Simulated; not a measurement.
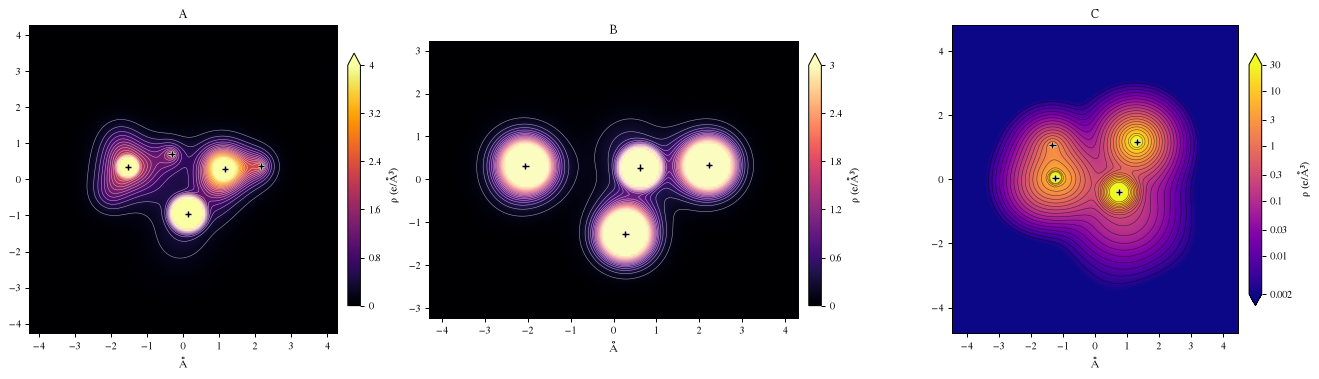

The total electron density of 3 systems, each on a plane through atoms (crosses mark nuclei in the plane).

Level of theory: RKS PBE0-D4/def2-TZVPP.

System 1: CH$_{5}$Cl$_{2}$NSi, the plane of atoms N3, Si1 and H4. A transition-state structure; geometry: PBE0-D4/def2-TZVP.

```csv
atom,x (Å),y (Å),z (Å)
Si,-0.8252,0.4431,0.0135
C,1.1751,-0.2098,0.2391
N,-1.2287,-0.9056,-0.7528
H,0.2511,-0.8336,-0.3642
Cl,-0.6780,2.2784,-0.8923
Cl,-1.2628,0.8750,1.9659
H,1.4139,0.8572,0.2925
H,1.3234,-0.6699,1.2127
H,1.8873,-0.6002,-0.4955
H,-2.0562,-1.2346,-1.2188
```

System 2: F$_{2}$H$_{2}$Si···H$_{2}$O, the plane of atoms F3, Si1 and F4. The product side of a reaction path; geometry: PBE0-D4/def2-TZVP; a saddle point, not a minimum.

```tsv
atom	x (Å)	y (Å)	z (Å)
Si	-0.8299	0.6180	-0.0604
O	1.2732	-0.9434	0.5005
F	-0.2959	0.2575	-1.5192
F	-2.0968	1.5562	-0.3149
H	0.1461	1.4516	0.6585
H	1.1236	-1.7927	0.0760
H	-1.3517	-0.5814	0.6134
H	2.0314	-0.5659	0.0460
```

System 3: AlF$_{2}$H$_{6}$NSi, the plane of atoms Al1, N2 and H7. The product side of a reaction path; geometry: PBE0-D4/def2-TZVP; a saddle point, not a minimum.

```xyz
11

Al   -0.4895    0.2987   -0.7584
N     1.5384    0.4458   -0.7377
F    -0.5951   -0.6475   -2.1297
F    -0.7933    1.9240   -0.9891
H     2.0000    0.1101    0.1010
Si   -1.2213   -0.6946    1.3538
H     1.8995   -0.0786   -1.5300
H     1.7837    1.4239   -0.8649
H    -0.7953    0.1226    2.5314
H    -2.6997   -0.8540    1.4558
H    -0.6275   -2.0502    1.5678
```

Question: Which map belongs to which system?

Answer: Panel A is system 1, CH$_{5}$Cl$_{2}$NSi: the plane holds Si, C, N and H. Si–N (1.60 Å): ρ is about 1.3 e/Å³ halfway. Panel B is system 2, F$_{2}$H$_{2}$Si···H$_{2}$O: the plane holds Si, O and F. Si1···O2 (2.68 Å): the density falls to about 0.12 e/Å³ on the way. Panel C is system 3, AlF$_{2}$H$_{6}$NSi: the plane holds Al, N, F and H. Al–F (1.67 Å): ρ is about 0.87 e/Å³ halfway.

Time and hardware: 3 timed runs behind this (PBE0-D4/def2-TZVPP; inputs of 8 to 11 atoms) needed 1.4 to 2.4 s of wall time each, on 4 to 8 threads of Arm Neoverse V1 or Arm Neoverse V2. Launch command of the longest: `dft run in.yaml --threads 8 --pin off --events-out ev --progress --plain --max-ram 19148MiB`. The hosts were shared with other jobs. The program was a development build.
